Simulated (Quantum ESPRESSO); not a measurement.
# Bands of Hf₂CO₂ along high-symmetry lines

A single layer of Hf₂CO₂ with a hexagonal cell, 4.6 Å from its lowest to its highest nuclei, a = 3.270 Å in the plane. The plot shows bands computed with PBE in Quantum ESPRESSO (a plane-wave cutoff of 1007 eV). Dots are the computed points. Zero is the top of the valence band.

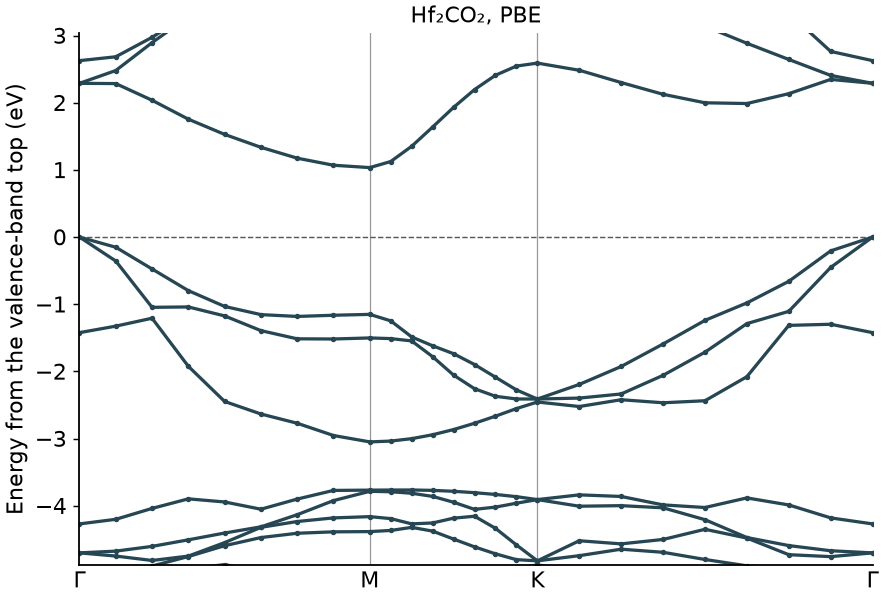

## Questions

1. Where on the path is the highest filled state?
2. Where does the lowest empty state lie?
3. Is the gap on this path direct, and how large is it?

## Answers

1. At Γ.
2. At M.
3. Indirect, 1.03 eV; the smallest vertical gap is 2.19 eV.

Gaps from PBE tend to fall short of measured ones, often by a third or more. Spin–orbit coupling is left out.

Wall times in the study that this comes from, which may hold more runs than are used here (Quantum ESPRESSO's pw.x, PBE, Hf2CO2, 5 atoms, cutoff 74 Ry), all on 4 MPI ranks of Arm Neoverse V1, shared host:

| run | k-mesh | wall time |
| --- | --- | --- |
| SCF | 12×12×1 | 44 s |
| bands at fixed density | – | 13 s |

Each time is that of one step. Some steps read the files of earlier runs, which need not all be listed here.

[This study's Quantum ESPRESSO runs used version 7.5.]
